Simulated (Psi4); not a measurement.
C2H3F3S: single-point calculation

- system: C2H3F3S, SMILES FC(F)(F)CS
- method: HF/def2-SVPD, RHF (Psi4 1.11)

The geometry comes from this level: PBE0-D4/def2-TZVP.

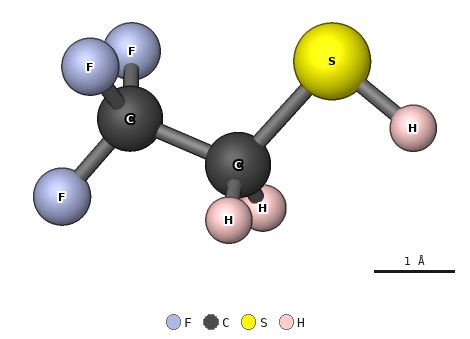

Fig. 1: The structure (ball-and-stick view, seen at a tilt). Bond lengths as drawn: C–C 1.51 Å, C–F 1.34 Å, C–H 1.09 Å, C–S 1.81 Å and H–S 1.34 Å.

**Summary**

- outcome: converged
- total energy: −772.941320 hartree
- basis functions: 160
- HOMO: −10.43 eV
- LUMO: 1.99 eV
- dipole moment: 3.01 D
- hardware: 1 thread of AMD EPYC (Zen 5), 16 GiB of memory available, shared host
- wall time: 2.6 s
- peak memory: 0.31 GiB

**The input (calc.inp)**
```
memory 1600 MB

molecule {
  F      0.194600    -1.832400     0.561900
  C      0.579400    -0.853500    -0.261700
  F      1.848100    -0.556500     0.031700
  F      0.560600    -1.346900    -1.507900
  C     -0.324500     0.351400    -0.178100
  S     -0.326900     1.039100     1.499000
  H     -1.323900     0.026100    -0.467000
  H      0.044700     1.082500    -0.897200
  H     -1.163500     2.044100     1.202300
  symmetry c1
}

set basis def2-SVPD
set reference rhf
set scf_type df
set damping_percentage 30

energy("scf")
```

Command:
```bash
psi4 -i calc.inp -o calc.out -n 1
```

**What the program printed**
```
Psi4 1.11 release

   => Loading Basis Set <=

    Name: DEF2-SVPD
    Role: ORBITAL
    Keyword: BASIS

         ---------------------------------------------------------
                                   SCF
                              RHF Reference
                        1 Threads,   1525 MiB Core
         ---------------------------------------------------------

  ==> Geometry <==

    Molecular point group: c1
    Full point group: C1

    Geometry (in Angstrom), charge = 0, multiplicity = 1:

       Center              X                  Y                   Z               Mass
    ------------   -----------------  -----------------  -----------------  -----------------
         F           -0.146839784758    -1.482373093691     0.345373022125    18.998403162730
         C            0.237960215242    -0.503473093691    -0.478226977875    12.000000000000
         F            1.506660215242    -0.206473093691    -0.184826977875    18.998403162730
         F            0.219160215242    -0.996873093691    -1.724426977875    18.998403162730
         C           -0.665939784758     0.701426906309    -0.394626977875    12.000000000000
         S           -0.668339784758     1.389126906309     1.282473022125    31.972071174400
         H           -1.665339784758     0.376126906309    -0.683526977875     1.007825032230
         H           -0.296739784758     1.432526906309    -1.113726977875     1.007825032230
         H           -1.504939784758     2.394126906309     0.985773022125     1.007825032230

  Running in c1 symmetry.

  Rotational constants: A =      0.17692  B =      0.06027  C =      0.05945 [cm^-1]
  Rotational constants: A =   5303.80564  B =   1806.90919  C =   1782.21848 [MHz]
  Nuclear repulsion =  327.053705492997040

  Charge       = 0
  Multiplicity = 1
  Electrons    = 58
  Nalpha       = 29
  Nbeta        = 29

  ==> Algorithm <==

  SCF Algorithm Type is DF.
  DIIS enabled.
  MOM disabled.
  Fractional occupation disabled.
  Guess Type is SAD.
  Energy threshold   = 1.00e-06
  Density threshold  = 1.00e-06
  Integral threshold = 1.00e-12

  ==> Primary Basis <==

  Basis Set: DEF2-SVPD
    Blend: DEF2-SVPD
    Number of shells: 66
    Number of basis functions: 160
    Number of Cartesian functions: 172
    Spherical Harmonics?: true
    Max angular momentum: 2

   => Loading Basis Set <=

    Name: (DEF2-SVPD AUX)
    Role: JKFIT
    Keyword: DF_BASIS_SCF

  ==> Integral Setup <==

  DFHelper Memory: AOs need 0.114 GiB; user supplied 1.118 GiB.
  SCF_SUBTYPE=INCORE selected. In-core MEM_DF algorithm will be used.
  Using in-core AOs.

  ==> MemDFJK: Density-Fitted J/K Matrices <==

    J tasked:                   Yes
    K tasked:                   Yes
    wK tasked:                   No
    Memory [MiB]:              1144
    Algorithm:                 Core
    Schwarz Cutoff:           1E-12
    Mask sparsity (%):       1.1641
    Fitting Condition:        1E-10

   => Auxiliary Basis Set <=

  Basis Set: (DEF2-SVPD AUX)
    Blend: DEF2-UNIVERSAL-JKFIT
    Number of shells: 181
    Number of basis functions: 563
    Number of Cartesian functions: 672
    Spherical Harmonics?: true
    Max angular momentum: 4

  Minimum eigenvalue in the overlap matrix is 2.4256510921E-04.
  Reciprocal condition number of the overlap matrix is 2.3080653208E-05.
    Using symmetric orthogonalization.

  ==> Pre-Iterations <==

  SCF Guess: Superposition of Atomic Densities via on-the-fly atomic UHF (no occupation information).

   -------------------------
    Irrep   Nso     Nmo
   -------------------------
     A        160     160
   -------------------------
    Total     160     160
   -------------------------

  ==> Iterations <==

                           Total Energy        Delta E     RMS |[F,P]|

   @DF-RHF iter SAD:  -772.54125617737668   -7.72541e+02   0.00000e+00
   @DF-RHF iter   1:  -772.80283713698680   -2.61581e-01   3.42953e-03 DIIS/ADIIS
   @DF-RHF iter   2:  -772.91025963689515   -1.07422e-01   1.85532e-03 DIIS/ADIIS/DAMP=30%
   @DF-RHF iter   3:  -772.79847022411752    1.11789e-01   3.95915e-04 DIIS/ADIIS/DAMP=30%
   @DF-RHF iter   4:  -772.92299178233793   -1.24522e-01   3.84625e-04 DIIS/ADIIS/DAMP=30%
   @DF-RHF iter   5:  -772.92255477345850    4.37009e-04   1.23706e-04 DIIS/ADIIS/DAMP=30%
   @DF-RHF iter   6:  -772.93108816144650   -8.53339e-03   4.94093e-05 DIIS/DAMP=30%
   @DF-RHF iter   7:  -772.93940057282339   -8.31241e-03   3.42402e-05 DIIS/DAMP=30%
   @DF-RHF iter   8:  -772.93981621200737   -4.15639e-04   2.06082e-05 DIIS/DAMP=30%
   @DF-RHF iter   9:  -772.94029659513387   -4.80383e-04   9.83392e-06 DIIS/DAMP=30%
   @DF-RHF iter  10:  -772.94067296930587   -3.76374e-04   3.54323e-06 DIIS/DAMP=30%
   @DF-RHF iter  11:  -772.94105850379674   -3.85534e-04   1.37446e-06 DIIS/DAMP=30%
   @DF-RHF iter  12:  -772.94121095533774   -1.52452e-04   6.44962e-07 DIIS/DAMP=30%
   @DF-RHF iter  13:  -772.94128172911792   -7.07738e-05   3.48981e-07 DIIS/DAMP=30%
   @DF-RHF iter  14:  -772.94130215272867   -2.04236e-05   1.12972e-07 DIIS/DAMP=30%
   @DF-RHF iter  15:  -772.94131997806574   -1.78253e-05   2.30566e-08 DIIS/DAMP=30%
   @DF-RHF iter  16:  -772.94132326166778   -3.28360e-06   3.62513e-08 DIIS/DAMP=30%
   @DF-RHF iter  17:  -772.94132056047840    2.70119e-06   2.83676e-08 DIIS/DAMP=30%
   @DF-RHF iter  18:  -772.94131991734412    6.43134e-07   2.05747e-08 DIIS/DAMP=30%
  Energy and wave function converged.

  ==> Post-Iterations <==

    Orbital Energies [Eh]
    ---------------------

    Doubly Occupied:

       1A    -91.953934     2A    -26.347540     3A    -26.346983
       4A    -26.346912     5A    -11.527614     6A    -11.307529
       7A     -8.985129     8A     -6.673210     9A     -6.672021
      10A     -6.669623    11A     -1.722848    12A     -1.621446
      13A     -1.621154    14A     -1.109554    15A     -0.979179
      16A     -0.904854    17A     -0.840473    18A     -0.839053
      19A     -0.780323    20A     -0.725511    21A     -0.723241
      22A     -0.679657    23A     -0.677615    24A     -0.658871
      25A     -0.624898    26A     -0.615534    27A     -0.561266
      28A     -0.492835    29A     -0.383135

    Virtual:

      30A      0.073239    31A      0.082734    32A      0.110473
      33A      0.111759    34A      0.134599    35A      0.159636
      36A      0.162054    37A      0.168557    38A      0.188212
      39A      0.193646    40A      0.205987    41A      0.226806
      42A      0.237640    43A      0.248314    44A      0.253315
      45A      0.260505    46A      0.282127    47A      0.304906
      48A      0.313685    49A      0.331193    50A      0.334117
      51A      0.346198    52A      0.352740    53A      0.354320
      54A      0.382739    55A      0.420132    56A      0.422857
      57A      0.429016    58A      0.436263    59A      0.437784
      60A      0.465937    61A      0.467791    62A      0.478968
      63A      0.487775    64A      0.489480    65A      0.498666
      66A      0.517192    67A      0.531873    68A      0.544529
      69A      0.547794    70A      0.567750    71A      0.575553
      72A      0.599387    73A      0.606447    74A      0.610436
      75A      0.633783    76A      0.662945    77A      0.680417
      78A      0.709468    79A      0.710569    80A      0.785443
      81A      0.836910    82A      0.841174    83A      0.849113
      84A      0.903188    85A      0.913897    86A      0.917974
      87A      0.942788    88A      0.944380    89A      0.952377
      90A      0.961738    91A      0.991622    92A      1.004350
      93A      1.013416    94A      1.042324    95A      1.052220
      96A      1.091410    97A      1.108014    98A      1.122848
      99A      1.135463   100A      1.148413   101A      1.167752
     102A      1.178819   103A      1.193762   104A      1.250219
     105A      1.274660   106A      1.291391   107A      1.338944
     108A      1.339232   109A      1.356435   110A      1.468848
     111A      1.489331   112A      1.495926   113A      1.560271
     114A      1.647471   115A      1.797545   116A      1.849275
     117A      1.881490   118A      1.955942   119A      1.957045
     120A      2.047447   121A      2.052509   122A      2.064983
     123A      2.090968   124A      2.129813   125A      2.135392
     126A      2.237744   127A      2.263822   128A      2.293353
     129A      2.321091   130A      2.340534   131A      2.384803
     132A      2.411018   133A      2.467446   134A      2.473033
     135A      2.499454   136A      2.550261   137A      2.591297
     138A      2.674447   139A      2.713568   140A      2.757986
     141A      2.816796   142A      2.829666   143A      2.907001
     144A      3.301407   145A      3.371269   146A      3.626838
     147A      3.707745   148A      3.711309   149A      3.712687
     150A      3.743633   151A      3.748851   152A      3.777703
     153A      3.792860   154A      3.804849   155A      3.935658
     156A      4.099698   157A      4.102287   158A      4.199563
     159A      4.437358   160A      4.444096

    Final Occupation by Irrep:
              A
    DOCC [    29 ]
    NA   [    29 ]
    NB   [    29 ]

  @DF-RHF Final Energy:  -772.94131991734412

   => Energetics <=

    Nuclear Repulsion Energy =            327.0537054929970395
    One-Electron Energy =               -1721.2061511315432654
    Two-Electron Energy =                 621.2111257212020519
    Total Energy =                       -772.9413199173441171

Computation Completed

Properties will be evaluated at   0.000000,   0.000000,   0.000000 [a0]

Properties computed using the SCF density matrix

 Multipole Moments:

 ------------------------------------------------------------------------------------
     Multipole            Electronic (a.u.)      Nuclear  (a.u.)        Total (a.u.)
 ------------------------------------------------------------------------------------

 L = 1.  Multiply by 2.5417464519 to convert [e a0] to [Debye]
 Dipole X            :          4.0071450           -4.7573997           -0.7502548
 Dipole Y            :         -5.6907218            6.5102210            0.8194991
 Dipole Z            :         -1.1535700            0.7483982           -0.4051718
 Magnitude           :                                                    1.1826349

 ------------------------------------------------------------------------------------

	total time  =          2 seconds =       0.03 minutes

    Psi4 run time: 0:00:02.01
```

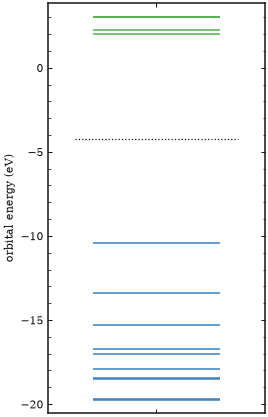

Fig. 2: Orbital energies near the frontier; the dotted line parts filled from empty levels, and levels within 0.02 eV of each other stand side by side. Highest filled −10.43 eV, lowest empty 1.99 eV, 12.42 eV apart.
